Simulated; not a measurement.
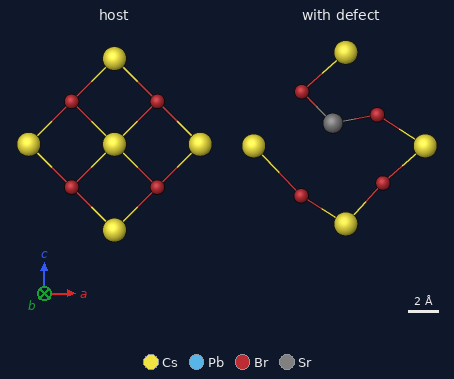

Left: perfect CsPbBr$_{3}$. Right: the same region with one point defect, after relaxing the atoms in a supercell of 40 sites. A ball-and-stick model of the atoms within 6.0 Å of one point, in a slice 5.0 Å thick across the line of sight, seen along the b axis.

These are results of DFT, PBEsol, PAW, plane waves, not measurements. Set-up: plane-wave cutoff 420 eV; k-point mesh 1 × 1 × 1; mesh shifted by (0.25, 0.25, 0.25); no spin polarisation. Fermi-Dirac smearing of 0.01 eV. A uniform background neutralises the charged cell. The axes drawn are those of the host's conventional cell.

Q: What kind of defect was made?

A: A caesium atom is replaced by strontium.

The charge state of the cell is +1.

Q: How does the lattice respond?

A: The Sr atom ends with 6 Br at 3.04 to 3.17 Å. Of the host's atoms, a bromine atom moves furthest from its site, by 1.04 Å. The Sr atom itself moves about 1.56 Å from where it was put, the exact value depending on how a shift of the host is counted.

Limits of the set-up: the cell is charged, on a uniform background, and energies carry no finite-size correction.

Run time: the PBEsol relaxation behind this (40 atoms in its input) took 3.6 min (wall time) on 7 threads of Arm Neoverse V2. Launch command: `dft run in.yaml --threads 7 --pin off --max-ram 13300MiB --runs-dir r --events-out ev --progress --plain`. The machine was shared, and the program was a development build.
